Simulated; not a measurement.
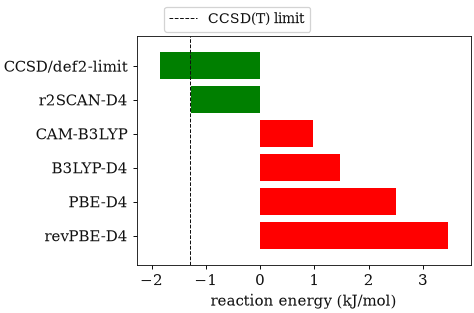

Electronic reaction energy of C₂H₈BNO (COB(C)N) + GeHOF ([OH][Ge][F]) [singlet] → C₂H₇BO₂ (COB(C)O) + GeNH₂F ([NH2][Ge][F]) [singlet] (SMILES in brackets) at several levels (functionals in def2-TZVPP unless a basis is named), isolated molecules at PBE0-D4 triple-zeta geometries, minima by their frequencies, no zero-point or thermal terms. The line is frozen-core CCSD(T) at the basis limit (MP2 extrapolated from triple and quadruple zeta, plus CCSD(T) less MP2 in a smaller set). No dispersion term is added to CAM-B3LYP.

Which level comes closest to the line (CCSD(T) limit), and which misses most?

Answer. Closest r2SCAN-D4 (−1.3 kJ/mol), against −1.3 kJ/mol; farthest revPBE-D4 (3.5 kJ/mol).

Give the values.

Answer.
```tsv
level	kJ/mol	less CCSD(T) limit
CCSD/def2-limit	−1.9	−0.6
r2SCAN-D4	−1.3	0.0
CAM-B3LYP	1.0	2.3
B3LYP-D4	1.5	2.8
PBE-D4	2.5	3.8
revPBE-D4	3.5	4.7
CCSD(T) limit	−1.3	0.0
```

Known limits of this run: no scalar relativity up to krypton; outer-core shells are correlated without core-valence functions, which makes the correlated values less sure; one conformer of each flexible molecule.
